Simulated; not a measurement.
Two G0W0 runs on InGa2As2P (zincblende [001] superlattice).

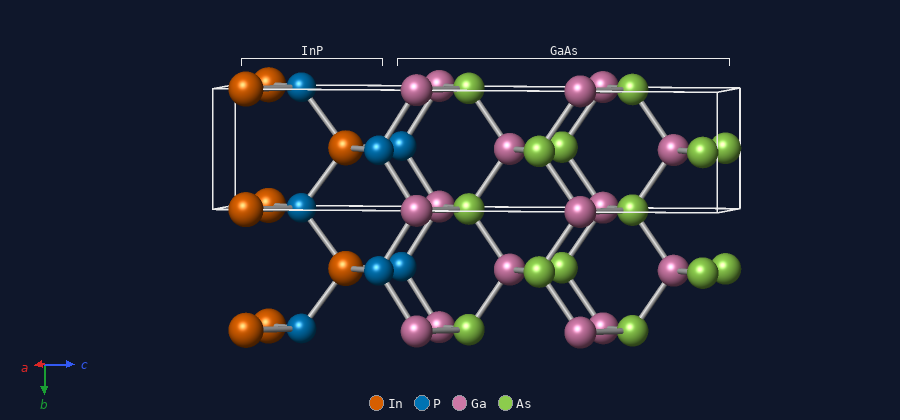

The structure (indium orange, phosphorus blue, gallium pink, arsenic green). 1×2×1 cells are drawn. Some periodic images of atoms are drawn too.

The cell holds 12 atoms: 2 In, 2 P, 4 Ga and 4 As. Cell: a = 4.054 Å, b = 4.047 Å, c = 17.222 Å, α = 90.0°, β = 90.0°, γ = 90.0°. It derives from InP. Regions: InP, 4 atoms (2 In and 2 P); GaAs, 8 atoms (4 Ga and 4 As). The structure's axis is c.

```xyz
12
Lattice="4.0538 0.0000 0.0000 0.0000 4.0469 0.0000 0.0000 0.0000 17.2225" Properties=species:S:1:pos:R:3 pbc="T T T"
In    0.0000    0.0000    0.8341
P     2.0269    0.0000    2.3413
In    2.0269    2.0235    3.8546
P     0.0000    2.0235    5.3758
Ga    0.0000    0.0000    6.6615
As    2.0269    0.0000    8.0567
Ga    2.0269    2.0235    9.4537
As    0.0000    2.0235   10.8497
Ga    0.0000    0.0000   12.2496
As    2.0269    0.0000   13.6454
Ga    2.0269    2.0235   15.0479
As    0.0000    2.0235   16.4286
```

The structure was relaxed with PBEsol. The runs that relaxed it are not among those shown.

The first (start PBEsol, 4×4×2 mesh, 1178 empty bands, screening to 150 eV, PAW set soft_1 files; 1 × NVIDIA H100 80GB HBM3 (shared by 6 runs) with 3 threads of AMD EPYC 7R13 (Zen 3), shared host) gave, on its mesh: starting gap 0.31 eV, G0W0 gap 0.98 eV, RPA ε∞ (mean) 91.96, 3.5 min.

The second changes empty bands from 1178 to 298 and screening cutoff (eV) from 150.0 to 60. What does it give?

It gave: starting gap 0.31 eV, G0W0 gap 1.01 eV, RPA ε∞ (mean) 91.89, 66 s. The G0W0 gap moves by +0.03 eV, +0.00 eV from the start and +0.03 eV from the correction. Σc changes by +0.39 eV at the valence top and +0.42 eV at the conduction bottom, and Σx − Vxc between them by +0.00 eV.

Limits: not at the basis limit; screening runs away on this mesh; no spin-orbit coupling; coarse k mesh.

[Paths, hosts, dates, memory and timing lines, banners, echoed tables and standing remarks are left out of the program output.]

[Logs are printed without paths, hosts, clocks, repeated set-up lines and the standing remarks that a program may print on its own settings, such as how far it seeks lower states.]

[Runs of the session that timed out or met a known fault of the program may be left out.]

[Cells called generated may have been cut or substituted from an entry of the Crystallography Open Database or the Materials Project.]

[Hosts, paths, dates, database ids (printed as entryN), source tags and the programs' standing remarks are cut or masked in the printed files.]
